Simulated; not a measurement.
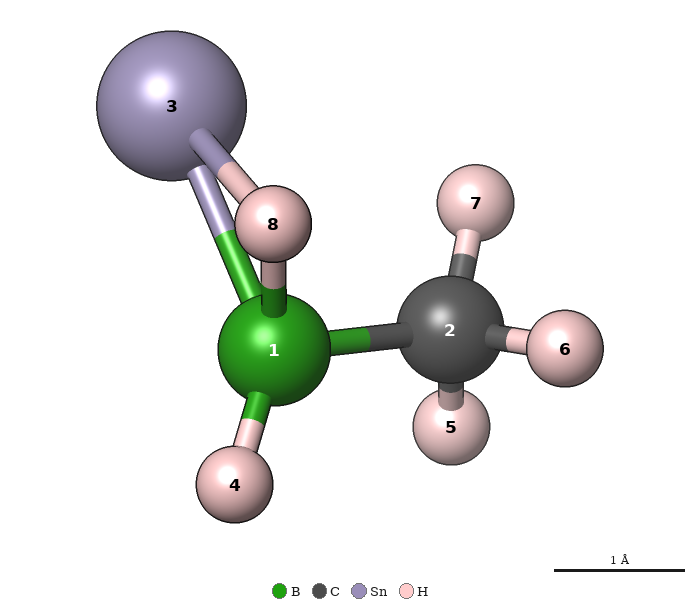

The view is orthographic, and the bar gives the scale. The geometry was computed by an optimisation with PBE0-D4/def2-TZVP. No frequency run is at hand to confirm it as a minimum.

Give an XYZ file in the frame of the picture: x to the right, y up, z towards the viewer, origin at the mean of the atomic positions.

```xyz
8
CH5BSn
B   -0.68  -0.31   0.43
C    0.68  -0.16  -0.44
Sn  -1.47   1.56  -0.26
H   -0.98  -1.35   0.93
H    0.69  -0.91  -1.24
H    1.56  -0.30   0.19
H    0.87   0.82  -0.94
H   -0.68   0.65   1.34
```

Cost: the PBE0-D4/def2-TZVP run behind this (8 atoms in its input) took 22 s of wall time on 2 threads of Arm Neoverse V1. The host was shared, so the time is rough. The program was a development build.
